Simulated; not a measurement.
# 1T-HfSSe 5 layers from above and from the side

1T-HfSSe 5 layers; a = 3.664 Å in the plane. This is the relaxed structure, by PBE with D3(BJ) dispersion.

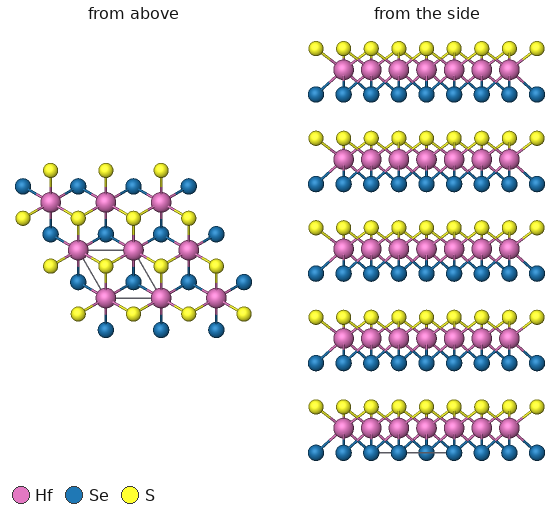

Five layers lie on one another. The gap between them, from the highest nuclei of one to the lowest of the next, measures 2.90 or 2.91 Å, and no bonds cross it. The closest atoms on its two sides are 3.59 Å apart. Around each Hf lie three S and three Se, at the corners of an octahedron, 2.54–2.68 Å away. Seen from above, the upper and lower neighbours of Hf show at different places, turned by about 60°, which tells the octahedron from a prism.

The run (cell relaxation, PBE-D3(BJ), HfSeS, 15 atoms, k-mesh 12×12×1, cutoff 420 eV) took 18 min on 4 threads of Intel Xeon Platinum 8488C (Sapphire Rapids), shared host.
